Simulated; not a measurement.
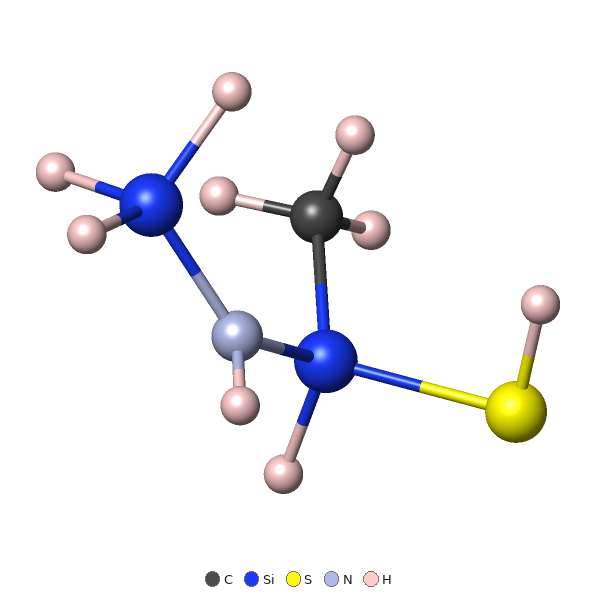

Figure made from data computed with an electronic-structure code.

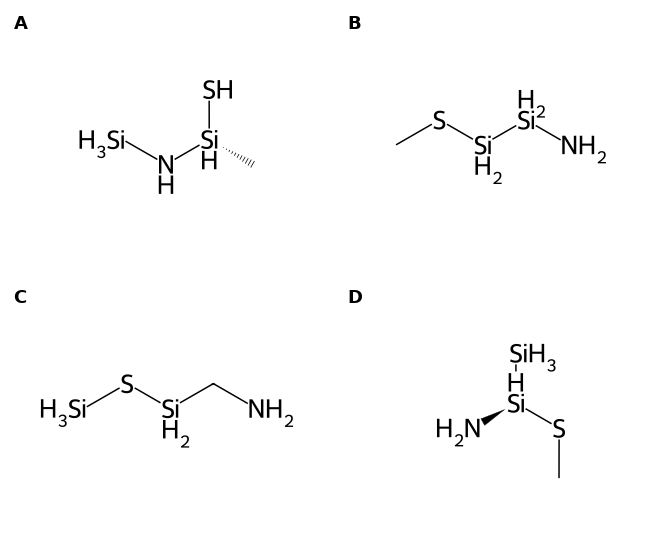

The first picture shows one of the molecules drawn in the second. Which?

Answer. A, `C[Si@@H](S)N[SiH3]`.

Cost: 4 timed runs behind this took 25 to 92 s of wall time each, on 2 threads of AMD EPYC 7R13, plus one NVIDIA H100 GPU for 3 of the runs. Shared hosts and GPUs; development build.
